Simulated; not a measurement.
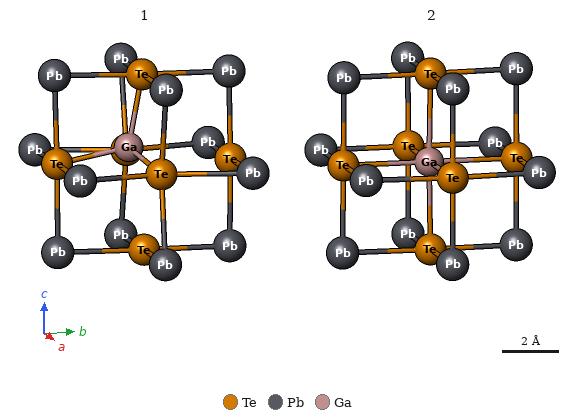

Two geometries of a defect cell of composition Te32Pb30Ga (cell charge +1), drawn at one scale. One is the start of a relaxation, the other its converged end. Style: ball-and-stick. Shown: the atoms within 5.0 Å of the atom that moves most (axes of the cell of the calculation (origin shifted)), slightly off an axis.

Level of theory: DFT, PBEsol, PAW, plane waves. Set-up: plane-wave cutoff 420 eV; k-point mesh 1 × 1 × 1; mesh shifted by (0.25, 0.25, 0.25); no spin polarisation; atoms relaxed in a fixed cell; force threshold 0.03 eV/Å; at most 80 steps.

Question: Which geometry has the lower energy?

Answer: Structure 1 is the relaxed one. The atoms of the start lie slightly off their symmetric places, so part of the fall in energy undoes that. The energy falls by 0.880 eV per cell of the calculation in 9 geometry steps. Largest force component: 0.52 eV/Å at the start, 0.029 eV/Å at the end. The Ga atom moves most: 0.75 Å along [0 −1 1]. By element the largest moves are Ga 0.75 Å, Te 0.70 Å, Pb 0.17 Å. The lattice vectors keep their values. Among the contacts that change: Ga–Te 3.208 → 3.826 Å, Ga–Te 3.246 → 3.828 Å, Ga–Te 3.248 → 2.671 Å, Ga–Te 3.210 → 2.669 Å. Bond angles that change, for instance: Pb–Te–Ga 90.0° → 114.5°, Pb–Te–Pb 179.4° → 155.3°, Pb–Te–Pb 179.0° → 155.7°. The run took 23 s on 1 × NVIDIA H100 80GB HBM3 with 4 threads of AMD EPYC 7R13 Processor, peak memory 1.8 GiB.

Limits of the set-up: the cell is charged, on a uniform background, and energies carry no finite-size correction.
